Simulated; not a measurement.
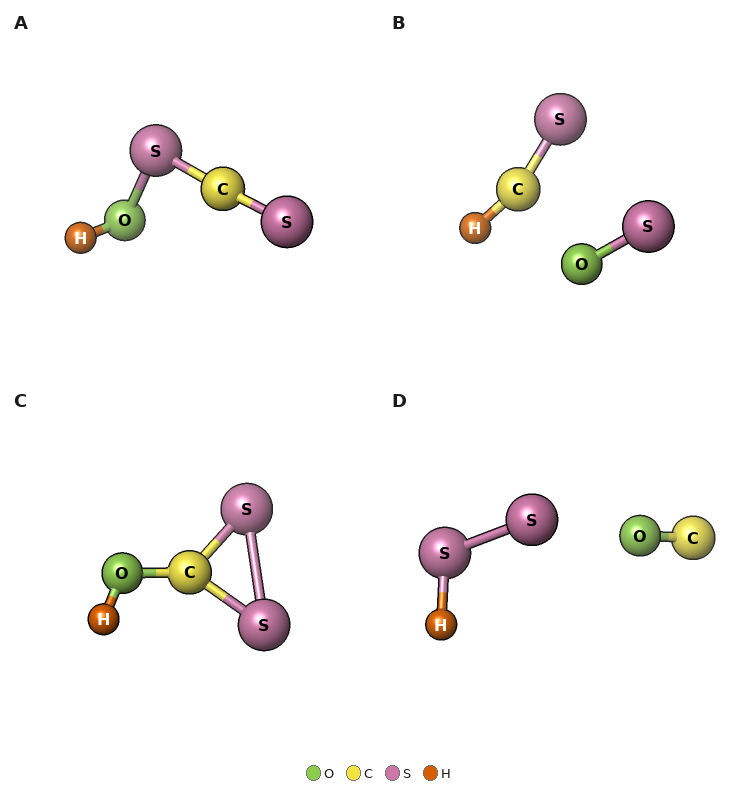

4 stationary structures of one formula. State: charge +1, singlet. Geometries: PBE-D4/def2-SVP. Electronic energies: PBE-D4/def2-SVP, without zero-point energy. No frequency run is at hand to confirm each as a minimum.

Which structure is the most stable?

Answer. C is lowest (Cs); A lies 0.687 eV above it (C1), D lies 1.269 eV above it (C1), B lies 2.832 eV above it (Cs).

Timing: 4 timed runs behind this (inputs of 5 atoms) took 7 to 23 s of wall time each, on 2 threads of Arm Neoverse V2. The hosts were shared, and the program was a development build.
